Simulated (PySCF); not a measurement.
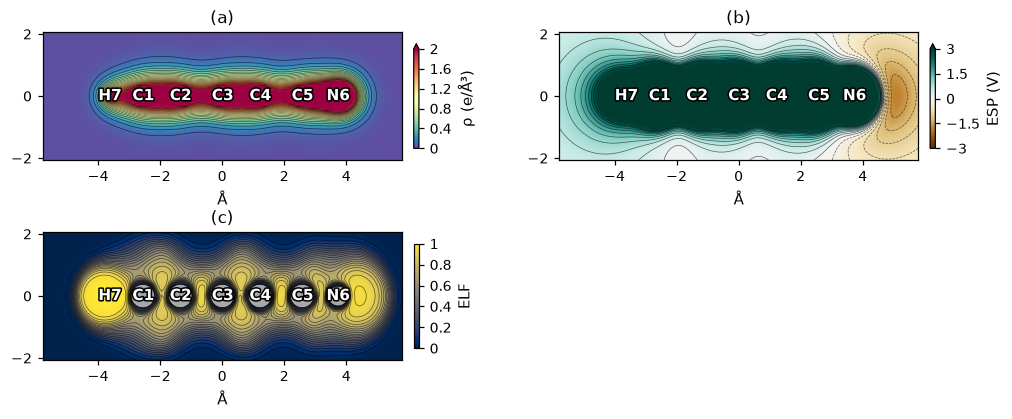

Figure. C5HN (Cyanopolyynes). (a) total electron density; (b) electrostatic potential; (c) ELF on a plane that holds the molecular axis. Grey discs cover the atomic cores in the ELF map.

Geometry: PBE0-D3(BJ)/def2-TZVP.

Method: PySCF 2.14.0, PBE0/pcSseg-2, SCF density, gas phase, non-relativistic.

Input

```
{"job": {"kind": "nmr", "xc": "PBE0", "basis": "pcSseg-2"}, "charge": 0, "multiplicity": 1}
C     -2.500650     0.498769     0.190885
C     -1.319506     0.259356     0.157421
C      0.008697    -0.006111     0.120890
C      1.196083    -0.242847     0.088355
C      2.530374    -0.509264     0.051962
N      3.663918    -0.735991     0.020792
H     -3.544955     0.706901     0.219286
```

Launched as:

```sh
OMP_NUM_THREADS=1 python probes_run.py task.json out
```

**Interpret the plot.**

Atoms in the plane: C, N and H.
C–N (1.16 Å): ρ at the midpoint is about 3.6 e/Å³; the ELF peaks at about 0.85 between the atoms: a multiple bond.
C–C (1.21 Å): ρ is about 2.8 e/Å³ halfway; the ELF peaks at about 0.85 between the atoms (a short, multiple covalent bond).
C–H (1.07 Å): the density is about 2.2 e/Å³ at the midpoint; the ELF climbs to about 1 towards the hydrogen, as it does in any bond to H; an ordinary covalent bond to hydrogen.
C–C (1.35 Å): the density is about 2.2 e/Å³ at the midpoint; the ELF peaks at about 0.95 between the atoms: localised, covalent bonding.
The ELF also peaks beside N6, away from the bonds: lone-pair regions.
Outside the dense part of the molecule the potential is most negative (−1.8 V) near N6.

The PBE0/pcSseg-2 NMR shielding run behind this (7 atoms in its input) took 18 s of wall time on one thread of Intel Xeon 6975P-C, with a peak memory of 0.8 GiB. The host was shared with other jobs.
